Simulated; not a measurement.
**Molecular dynamics, with input and output: AlNH$_{5}$O$_{2}$F (part 1 of 5)**

- system: AlNH$_{5}$O$_{2}$F
- method: RKS r2SCANh/def2-SVP

It belongs to a series of runs on one base structure; here: dynamics from the highest image of the converged band. Figures and captions count atoms from 1; the log counts them from 0 in places.

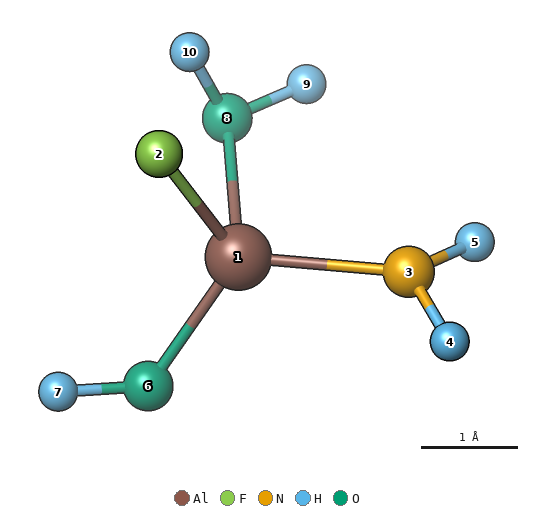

**Figure 1.** The starting structure (ball-and-stick view, seen at a tilt; atoms are numbered from 1 in the order of the input). Sticks mark near contacts.

## Input
```yaml
crystal:
  periodic: [false, false, false]
  atoms:
    - { symbol: Al, position_ang: [0.034719, -0.021065, 0.064999] }
    - { symbol: F, position_ang: [-0.132898, -0.674621, 1.625247] }
    - { symbol: "N", position_ang: [1.650398, 0.047482, -0.69146] }
    - { symbol: H, position_ang: [1.972147, -0.681056, -1.31815] }
    - { symbol: H, position_ang: [2.197333, 0.877561, -0.880598] }
    - { symbol: O, position_ang: [-1.357312, -0.213122, -0.90934] }
    - { symbol: H, position_ang: [-2.186051, -0.536884, -0.555386] }
    - { symbol: O, position_ang: [0.003598, 1.754363, 0.965539] }
    - { symbol: H, position_ang: [0.774613, 2.325891, 0.862599] }
    - { symbol: H, position_ang: [-0.001646, 1.43955, 1.886346] }
basis:
  gaussian: { orbitals: def2-SVP }
hamiltonian:
  xc: r2scanh
md:
  timestep: 0.5
  n_steps: 200
  ensemble: nve
  temperature: 100.0
  initial_velocities: maxwell_boltzmann
  seed: 9595
```

Command:
```bash
dft run input.yaml --threads 4 --pin off --max-ram 5120MiB --backend cpu --events-out ev --progress --plain --runs-dir out
```

## Output
```
Engine: dft, aarch64-unknown-linux-gnu
Functional definition: r2SCANh
  parameter a = 0.1
  parameter k0 = 0.174
  parameter k1 = 0.065
  parameter a1 = 4.9479
  exchange = (1 - a)*r2scan_x(k0 = k0, k1 = k1, a1 = a1) + a*exact_x
  correlation = r2scan_c
1008 factors; integrals over basis functions are off by at most 3.8e-4 eV
mean field evaluation 1: about -14956.7901 eV, gradient 8.9e1 eV
mean field evaluation 2: about -14939.1378 eV, gradient 1.3e2 eV
mean field evaluation 4: about -14970.7147 eV, gradient 6.5e0 eV
mean field evaluation 8: about -14970.7954 eV, gradient 9.2e-2 eV
mean field -14970.79538586 eV, -550.1665828607 hartree, gradient 1.9e-5 eV, S^2 0.000000; 0 other end points of the search recorded, 0 dependent functions left out
the calculation of the forces begins
reference -14970.79539702 eV, -550.1665832710 hartree; 25, 25 occupied and 74, 74 virtual orbitals, 1008 factors
md step     0: t =     0.00 fs  T =   100.0 K  F+E_penalty+E_count = -14970.79538586 eV  E_kin = 0.103408 eV  conserved = -14970.69197786 eV  (24 SCF iters)
these checks for a lower state are left out or cut short: starts, cluster_reference, orbital_swaps, neighbouring_geometries, increment
1008 factors; integrals over basis functions are off by at most 3.8e-4 eV
mean field evaluation 16: about -14970.7797 eV, gradient 7.0e-1 eV
mean field -14970.79221231 eV, -550.1664662349 hartree, gradient 3.7e-5 eV, S^2 0.000000; 0 other end points of the search recorded, 0 dependent functions left out
the calculation of the forces begins
reference -14970.79222347 eV, -550.1664666452 hartree; 25, 25 occupied and 74, 74 virtual orbitals, 1008 factors
md step     1: t =     0.50 fs  T =    97.0 K  F+E_penalty+E_count = -14970.79221231 eV  E_kin = 0.100316 eV  conserved = -14970.69189646 eV  (25 SCF iters)
[... from here on the SCF iterations and repeated set-up lines of each step are left out, up to the last step ...]
md step     2: t =     1.00 fs  T =    89.4 K  F+E_penalty+E_count = -14970.78409010 eV  E_kin = 0.092438 eV  conserved = -14970.69165239 eV  (25 SCF iters)
md step     3: t =     1.50 fs  T =    80.7 K  F+E_penalty+E_count = -14970.77483343 eV  E_kin = 0.083463 eV  conserved = -14970.69137078 eV  (25 SCF iters)
md step     4: t =     2.00 fs  T =    75.0 K  F+E_penalty+E_count = -14970.76878587 eV  E_kin = 0.077573 eV  conserved = -14970.69121318 eV  (22 SCF iters)
md step     5: t =     2.50 fs  T =    74.6 K  F+E_penalty+E_count = -14970.76836659 eV  E_kin = 0.077095 eV  conserved = -14970.69127177 eV  (22 SCF iters)
md step     6: t =     3.00 fs  T =    78.5 K  F+E_penalty+E_count = -14970.77268553 eV  E_kin = 0.081183 eV  conserved = -14970.69150300 eV  (23 SCF iters)
md step     7: t =     3.50 fs  T =    83.6 K  F+E_penalty+E_count = -14970.77819198 eV  E_kin = 0.086429 eV  conserved = -14970.69176272 eV  (25 SCF iters)
md step     8: t =     4.00 fs  T =    86.0 K  F+E_penalty+E_count = -14970.78085266 eV  E_kin = 0.088946 eV  conserved = -14970.69190635 eV  (25 SCF iters)
md step     9: t =     4.50 fs  T =    83.7 K  F+E_penalty+E_count = -14970.77837796 eV  E_kin = 0.086508 eV  conserved = -14970.69186973 eV  (26 SCF iters)
md step    10: t =     5.00 fs  T =    77.0 K  F+E_penalty+E_count = -14970.77125743 eV  E_kin = 0.079573 eV  conserved = -14970.69168472 eV  (26 SCF iters)
md step    11: t =     5.50 fs  T =    68.5 K  F+E_penalty+E_count = -14970.76231068 eV  E_kin = 0.070865 eV  conserved = -14970.69144592 eV  (25 SCF iters)
md step    12: t =     6.00 fs  T =    61.9 K  F+E_penalty+E_count = -14970.75522992 eV  E_kin = 0.063968 eV  conserved = -14970.69126207 eV  (23 SCF iters)
md step    13: t =     6.50 fs  T =    59.6 K  F+E_penalty+E_count = -14970.75287253 eV  E_kin = 0.061659 eV  conserved = -14970.69121312 eV  (21 SCF iters)
md step    14: t =     7.00 fs  T =    62.5 K  F+E_penalty+E_count = -14970.75599790 eV  E_kin = 0.064676 eV  conserved = -14970.69132160 eV  (23 SCF iters)
md step    15: t =     7.50 fs  T =    69.0 K  F+E_penalty+E_count = -14970.76291390 eV  E_kin = 0.071370 eV  conserved = -14970.69154359 eV  (22 SCF iters)
md step    16: t =     8.00 fs  T =    75.8 K  F+E_penalty+E_count = -14970.77017722 eV  E_kin = 0.078395 eV  conserved = -14970.69178220 eV  (25 SCF iters)
md step    17: t =     8.50 fs  T =    79.5 K  F+E_penalty+E_count = -14970.77412104 eV  E_kin = 0.082198 eV  conserved = -14970.69192352 eV  (25 SCF iters)
md step    18: t =     9.00 fs  T =    78.1 K  F+E_penalty+E_count = -14970.77262499 eV  E_kin = 0.080736 eV  conserved = -14970.69188897 eV  (25 SCF iters)
md step    19: t =     9.50 fs  T =    72.2 K  F+E_penalty+E_count = -14970.76629937 eV  E_kin = 0.074613 eV  conserved = -14970.69168616 eV  (25 SCF iters)
md step    20: t =    10.00 fs  T =    64.7 K  F+E_penalty+E_count = -14970.75831903 eV  E_kin = 0.066896 eV  conserved = -14970.69142342 eV  (25 SCF iters)
md step    21: t =    10.50 fs  T =    59.5 K  F+E_penalty+E_count = -14970.75273679 eV  E_kin = 0.061481 eV  conserved = -14970.69125625 eV  (22 SCF iters)
md step    22: t =    11.00 fs  T =    58.8 K  F+E_penalty+E_count = -14970.75212024 eV  E_kin = 0.060835 eV  conserved = -14970.69128544 eV  (22 SCF iters)
md step    23: t =    11.50 fs  T =    62.4 K  F+E_penalty+E_count = -14970.75603195 eV  E_kin = 0.064546 eV  conserved = -14970.69148603 eV  (22 SCF iters)
md step    24: t =    12.00 fs  T =    67.4 K  F+E_penalty+E_count = -14970.76139565 eV  E_kin = 0.069665 eV  conserved = -14970.69173089 eV  (25 SCF iters)
md step    25: t =    12.50 fs  T =    70.1 K  F+E_penalty+E_count = -14970.76441227 eV  E_kin = 0.072530 eV  conserved = -14970.69188216 eV  (25 SCF iters)
md step    26: t =    13.00 fs  T =    68.5 K  F+E_penalty+E_count = -14970.76267688 eV  E_kin = 0.070806 eV  conserved = -14970.69187102 eV  (25 SCF iters)
md step    27: t =    13.50 fs  T =    62.4 K  F+E_penalty+E_count = -14970.75628241 eV  E_kin = 0.064565 eV  conserved = -14970.69171723 eV  (26 SCF iters)
md step    28: t =    14.00 fs  T =    54.2 K  F+E_penalty+E_count = -14970.74755713 eV  E_kin = 0.056056 eV  conserved = -14970.69150157 eV  (25 SCF iters)
md step    29: t =    14.50 fs  T =    46.9 K  F+E_penalty+E_count = -14970.73982854 eV  E_kin = 0.048507 eV  conserved = -14970.69132121 eV  (22 SCF iters)
md step    30: t =    15.00 fs  T =    43.2 K  F+E_penalty+E_count = -14970.73589965 eV  E_kin = 0.044649 eV  conserved = -14970.69125090 eV  (21 SCF iters)
md step    31: t =    15.50 fs  T =    44.0 K  F+E_penalty+E_count = -14970.73686487 eV  E_kin = 0.045547 eV  conserved = -14970.69131793 eV  (21 SCF iters)
md step    32: t =    16.00 fs  T =    48.5 K  F+E_penalty+E_count = -14970.74168025 eV  E_kin = 0.050187 eV  conserved = -14970.69149289 eV  (22 SCF iters)
md step    33: t =    16.50 fs  T =    54.1 K  F+E_penalty+E_count = -14970.74763605 eV  E_kin = 0.055938 eV  conserved = -14970.69169809 eV  (25 SCF iters)
md step    34: t =    17.00 fs  T =    57.8 K  F+E_penalty+E_count = -14970.75158650 eV  E_kin = 0.059751 eV  conserved = -14970.69183503 eV  (25 SCF iters)
md step    35: t =    17.50 fs  T =    57.7 K  F+E_penalty+E_count = -14970.75148392 eV  E_kin = 0.059655 eV  conserved = -14970.69182868 eV  (25 SCF iters)
md step    36: t =    18.00 fs  T =    54.0 K  F+E_penalty+E_count = -14970.74750932 eV  E_kin = 0.055834 eV  conserved = -14970.69167563 eV  (25 SCF iters)
md step    37: t =    18.50 fs  T =    48.9 K  F+E_penalty+E_count = -14970.74207952 eV  E_kin = 0.050618 eV  conserved = -14970.69146180 eV  (25 SCF iters)
md step    38: t =    19.00 fs  T =    45.6 K  F+E_penalty+E_count = -14970.73850707 eV  E_kin = 0.047189 eV  conserved = -14970.69131854 eV  (22 SCF iters)
md step    39: t =    19.50 fs  T =    46.1 K  F+E_penalty+E_count = -14970.73900384 eV  E_kin = 0.047670 eV  conserved = -14970.69133423 eV  (22 SCF iters)
md step    40: t =    20.00 fs  T =    50.1 K  F+E_penalty+E_count = -14970.74334504 eV  E_kin = 0.051853 eV  conserved = -14970.69149248 eV  (22 SCF iters)
md step    41: t =    20.50 fs  T =    55.5 K  F+E_penalty+E_count = -14970.74910105 eV  E_kin = 0.057409 eV  conserved = -14970.69169217 eV  (26 SCF iters)
md step    42: t =    21.00 fs  T =    59.3 K  F+E_penalty+E_count = -14970.75315780 eV  E_kin = 0.061334 eV  conserved = -14970.69182337 eV  (25 SCF iters)
md step    43: t =    21.50 fs  T =    59.6 K  F+E_penalty+E_count = -14970.75341045 eV  E_kin = 0.061580 eV  conserved = -14970.69183028 eV  (25 SCF iters)
md step    44: t =    22.00 fs  T =    56.0 K  F+E_penalty+E_count = -14970.74966419 eV  E_kin = 0.057939 eV  conserved = -14970.69172541 eV  (25 SCF iters)
md step    45: t =    22.50 fs  T =    50.2 K  F+E_penalty+E_count = -14970.74348043 eV  E_kin = 0.051913 eV  conserved = -14970.69156737 eV  (25 SCF iters)
md step    46: t =    23.00 fs  T =    44.3 K  F+E_penalty+E_count = -14970.73728086 eV  E_kin = 0.045853 eV  conserved = -14970.69142777 eV  (26 SCF iters)
md step    47: t =    23.50 fs  T =    40.5 K  F+E_penalty+E_count = -14970.73322345 eV  E_kin = 0.041860 eV  conserved = -14970.69136311 eV  (23 SCF iters)
md step    48: t =    24.00 fs  T =    39.6 K  F+E_penalty+E_count = -14970.73230602 eV  E_kin = 0.040909 eV  conserved = -14970.69139692 eV  (22 SCF iters)
md step    49: t =    24.50 fs  T =    41.1 K  F+E_penalty+E_count = -14970.73399542 eV  E_kin = 0.042483 eV  conserved = -14970.69151242 eV  (25 SCF iters)
md step    50: t =    25.00 fs  T =    43.4 K  F+E_penalty+E_count = -14970.73650422 eV  E_kin = 0.044849 eV  conserved = -14970.69165541 eV  (25 SCF iters)
md step    51: t =    25.50 fs  T =    44.4 K  F+E_penalty+E_count = -14970.73765414 eV  E_kin = 0.045903 eV  conserved = -14970.69175134 eV  (25 SCF iters)
md step    52: t =    26.00 fs  T =    42.8 K  F+E_penalty+E_count = -14970.73603174 eV  E_kin = 0.044292 eV  conserved = -14970.69174019 eV  (25 SCF iters)
md step    53: t =    26.50 fs  T =    38.9 K  F+E_penalty+E_count = -14970.73188633 eV  E_kin = 0.040269 eV  conserved = -14970.69161779 eV  (25 SCF iters)
md step    54: t =    27.00 fs  T =    34.5 K  F+E_penalty+E_count = -14970.72715394 eV  E_kin = 0.035701 eV  conserved = -14970.69145260 eV  (25 SCF iters)
md step    55: t =    27.50 fs  T =    32.0 K  F+E_penalty+E_count = -14970.72439200 eV  E_kin = 0.033043 eV  conserved = -14970.69134869 eV  (22 SCF iters)
md step    56: t =    28.00 fs  T =    32.7 K  F+E_penalty+E_count = -14970.72520680 eV  E_kin = 0.033836 eV  conserved = -14970.69137090 eV  (22 SCF iters)
md step    57: t =    28.50 fs  T =    36.5 K  F+E_penalty+E_count = -14970.72927757 eV  E_kin = 0.037780 eV  conserved = -14970.69149744 eV  (25 SCF iters)
md step    58: t =    29.00 fs  T =    41.6 K  F+E_penalty+E_count = -14970.73466881 eV  E_kin = 0.043025 eV  conserved = -14970.69164430 eV  (25 SCF iters)
md step    59: t =    29.50 fs  T =    45.8 K  F+E_penalty+E_count = -14970.73908896 eV  E_kin = 0.047358 eV  conserved = -14970.69173090 eV  (25 SCF iters)
md step    60: t =    30.00 fs  T =    47.8 K  F+E_penalty+E_count = -14970.74113369 eV  E_kin = 0.049408 eV  conserved = -14970.69172583 eV  (25 SCF iters)
md step    61: t =    30.50 fs  T =    47.5 K  F+E_penalty+E_count = -14970.74080738 eV  E_kin = 0.049159 eV  conserved = -14970.69164881 eV  (26 SCF iters)
md step    62: t =    31.00 fs  T =    46.1 K  F+E_penalty+E_count = -14970.73925134 eV  E_kin = 0.047704 eV  conserved = -14970.69154687 eV  (25 SCF iters)
md step    63: t =    31.50 fs  T =    45.0 K  F+E_penalty+E_count = -14970.73802054 eV  E_kin = 0.046552 eV  conserved = -14970.69146881 eV  (26 SCF iters)
md step    64: t =    32.00 fs  T =    45.3 K  F+E_penalty+E_count = -14970.73831422 eV  E_kin = 0.046867 eV  conserved = -14970.69144720 eV  (25 SCF iters)
md step    65: t =    32.50 fs  T =    47.4 K  F+E_penalty+E_count = -14970.74045416 eV  E_kin = 0.048964 eV  conserved = -14970.69149023 eV  (25 SCF iters)
md step    66: t =    33.00 fs  T =    50.5 K  F+E_penalty+E_count = -14970.74375617 eV  E_kin = 0.052176 eV  conserved = -14970.69157993 eV  (25 SCF iters)
md step    67: t =    33.50 fs  T =    53.3 K  F+E_penalty+E_count = -14970.74682619 eV  E_kin = 0.055151 eV  conserved = -14970.69167547 eV  (25 SCF iters)
md step    68: t =    34.00 fs  T =    54.6 K  F+E_penalty+E_count = -14970.74821412 eV  E_kin = 0.056489 eV  conserved = -14970.69172518 eV  (25 SCF iters)
md step    69: t =    34.50 fs  T =    53.7 K  F+E_penalty+E_count = -14970.74721506 eV  E_kin = 0.055524 eV  conserved = -14970.69169145 eV  (25 SCF iters)
md step    70: t =    35.00 fs  T =    51.1 K  F+E_penalty+E_count = -14970.74441776 eV  E_kin = 0.052836 eV  conserved = -14970.69158216 eV  (25 SCF iters)
md step    71: t =    35.50 fs  T =    48.4 K  F+E_penalty+E_count = -14970.74154512 eV  E_kin = 0.050085 eV  conserved = -14970.69146038 eV  (25 SCF iters)
md step    72: t =    36.00 fs  T =    47.5 K  F+E_penalty+E_count = -14970.74048052 eV  E_kin = 0.049073 eV  conserved = -14970.69140742 eV  (25 SCF iters)
md step    73: t =    36.50 fs  T =    48.9 K  F+E_penalty+E_count = -14970.74205054 eV  E_kin = 0.050592 eV  conserved = -14970.69145826 eV  (24 SCF iters)
md step    74: t =    37.00 fs  T =    52.2 K  F+E_penalty+E_count = -14970.74550808 eV  E_kin = 0.053938 eV  conserved = -14970.69157019 eV  (25 SCF iters)
md step    75: t =    37.50 fs  T =    55.6 K  F+E_penalty+E_count = -14970.74916132 eV  E_kin = 0.057501 eV  conserved = -14970.69166018 eV  (25 SCF iters)
md step    76: t =    38.00 fs  T =    58.0 K  F+E_penalty+E_count = -14970.75161078 eV  E_kin = 0.059939 eV  conserved = -14970.69167218 eV  (25 SCF iters)
md step    77: t =    38.50 fs  T =    59.0 K  F+E_penalty+E_count = -14970.75261211 eV  E_kin = 0.061001 eV  conserved = -14970.69161077 eV  (25 SCF iters)
md step    78: t =    39.00 fs  T =    59.5 K  F+E_penalty+E_count = -14970.75304440 eV  E_kin = 0.061521 eV  conserved = -14970.69152339 eV  (25 SCF iters)
md step    79: t =    39.50 fs  T =    60.7 K  F+E_penalty+E_count = -14970.75421151 eV  E_kin = 0.062750 eV  conserved = -14970.69146175 eV  (25 SCF iters)
md step    80: t =    40.00 fs  T =    63.4 K  F+E_penalty+E_count = -14970.75704827 eV  E_kin = 0.065594 eV  conserved = -14970.69145394 eV  (25 SCF iters)
md step    81: t =    40.50 fs  T =    67.9 K  F+E_penalty+E_count = -14970.76166586 eV  E_kin = 0.070167 eV  conserved = -14970.69149892 eV  (24 SCF iters)
md step    82: t =    41.00 fs  T =    73.3 K  F+E_penalty+E_count = -14970.76734926 eV  E_kin = 0.075774 eV  conserved = -14970.69157539 eV  (24 SCF iters)
md step    83: t =    41.50 fs  T =    78.6 K  F+E_penalty+E_count = -14970.77288862 eV  E_kin = 0.081235 eV  conserved = -14970.69165315 eV  (24 SCF iters)
md step    84: t =    42.00 fs  T =    82.6 K  F+E_penalty+E_count = -14970.77706636 eV  E_kin = 0.085365 eV  conserved = -14970.69170134 eV  (26 SCF iters)
md step    85: t =    42.50 fs  T =    84.6 K  F+E_penalty+E_count = -14970.77916056 eV  E_kin = 0.087466 eV  conserved = -14970.69169459 eV  (25 SCF iters)
md step    86: t =    43.00 fs  T =    84.8 K  F+E_penalty+E_count = -14970.77934008 eV  E_kin = 0.087715 eV  conserved = -14970.69162528 eV  (25 SCF iters)
md step    87: t =    43.50 fs  T =    84.4 K  F+E_penalty+E_count = -14970.77874947 eV  E_kin = 0.087229 eV  conserved = -14970.69152037 eV  (24 SCF iters)
md step    88: t =    44.00 fs  T =    84.7 K  F+E_penalty+E_count = -14970.77905375 eV  E_kin = 0.087612 eV  conserved = -14970.69144176 eV  (24 SCF iters)
md step    89: t =    44.50 fs  T =    87.1 K  F+E_penalty+E_count = -14970.78148020 eV  E_kin = 0.090030 eV  conserved = -14970.69145062 eV  (25 SCF iters)
md step    90: t =    45.00 fs  T =    91.2 K  F+E_penalty+E_count = -14970.78591154 eV  E_kin = 0.094358 eV  conserved = -14970.69155311 eV  (24 SCF iters)
md step    91: t =    45.50 fs  T =    95.9 K  F+E_penalty+E_count = -14970.79081523 eV  E_kin = 0.099133 eV  conserved = -14970.69168245 eV  (25 SCF iters)
md step    92: t =    46.00 fs  T =    99.1 K  F+E_penalty+E_count = -14970.79424776 eV  E_kin = 0.102502 eV  conserved = -14970.69174616 eV  (25 SCF iters)
md step    93: t =    46.50 fs  T =   100.1 K  F+E_penalty+E_count = -14970.79523668 eV  E_kin = 0.103539 eV  conserved = -14970.69169794 eV  (25 SCF iters)
md step    94: t =    47.00 fs  T =    99.5 K  F+E_penalty+E_count = -14970.79448707 eV  E_kin = 0.102919 eV  conserved = -14970.69156852 eV  (24 SCF iters)
md step    95: t =    47.50 fs  T =    99.1 K  F+E_penalty+E_count = -14970.79394135 eV  E_kin = 0.102505 eV  conserved = -14970.69143603 eV  (25 SCF iters)
md step    96: t =    48.00 fs  T =   100.8 K  F+E_penalty+E_count = -14970.79560844 eV  E_kin = 0.104238 eV  conserved = -14970.69137027 eV  (24 SCF iters)
md step    97: t =    48.50 fs  T =   105.5 K  F+E_penalty+E_count = -14970.80048819 eV  E_kin = 0.109093 eV  conserved = -14970.69139544 eV  (24 SCF iters)
md step    98: t =    49.00 fs  T =   112.8 K  F+E_penalty+E_count = -14970.80817382 eV  E_kin = 0.116686 eV  conserved = -14970.69148822 eV  (24 SCF iters)
md step    99: t =    49.50 fs  T =   121.4 K  F+E_penalty+E_count = -14970.81718723 eV  E_kin = 0.125586 eV  conserved = -14970.69160109 eV  (24 SCF iters)
md step   100: t =    50.00 fs  T =   129.6 K  F+E_penalty+E_count = -14970.82571550 eV  E_kin = 0.134028 eV  conserved = -14970.69168787 eV  (24 SCF iters)
md step   101: t =    50.50 fs  T =   136.0 K  F+E_penalty+E_count = -14970.83235529 eV  E_kin = 0.140638 eV  conserved = -14970.69171770 eV  (25 SCF iters)
md step   102: t =    51.00 fs  T =   140.2 K  F+E_penalty+E_count = -14970.83662624 eV  E_kin = 0.144947 eV  conserved = -14970.69167894 eV  (25 SCF iters)
md step   103: t =    51.50 fs  T =   142.7 K  F+E_penalty+E_count = -14970.83916116 eV  E_kin = 0.147578 eV  conserved = -14970.69158336 eV  (25 SCF iters)
md step   104: t =    52.00 fs  T =   145.1 K  F+E_penalty+E_count = -14970.84149759 eV  E_kin = 0.150025 eV  conserved = -14970.69147257 eV  (25 SCF iters)
md step   105: t =    52.50 fs  T =   148.9 K  F+E_penalty+E_count = -14970.84539395 eV  E_kin = 0.153981 eV  conserved = -14970.69141248 eV  (25 SCF iters)
md step   106: t =    53.00 fs  T =   155.1 K  F+E_penalty+E_count = -14970.85180297 eV  E_kin = 0.160345 eV  conserved = -14970.69145796 eV  (25 SCF iters)
md step   107: t =    53.50 fs  T =   162.9 K  F+E_penalty+E_count = -14970.86005529 eV  E_kin = 0.168452 eV  conserved = -14970.69160364 eV  (24 SCF iters)
md step   108: t =    54.00 fs  T =   170.4 K  F+E_penalty+E_count = -14970.86796780 eV  E_kin = 0.176198 eV  conserved = -14970.69176961 eV  (25 SCF iters)
md step   109: t =    54.50 fs  T =   175.2 K  F+E_penalty+E_count = -14970.87305626 eV  E_kin = 0.181206 eV  conserved = -14970.69185015 eV  (25 SCF iters)
md step   110: t =    55.00 fs  T =   176.3 K  F+E_penalty+E_count = -14970.87412058 eV  E_kin = 0.182331 eV  conserved = -14970.69179007 eV  (25 SCF iters)
md step   111: t =    55.50 fs  T =   174.5 K  F+E_penalty+E_count = -14970.87207915 eV  E_kin = 0.180456 eV  conserved = -14970.69162285 eV  (25 SCF iters)
```

Timing: the r2SCANh/def2-SVP dynamics run behind this (10 atoms in its input) took 6.1 min of wall time on 4 threads of Arm Neoverse V2, with a peak memory of 0.22 GiB. The host was shared, and the program was a development build.
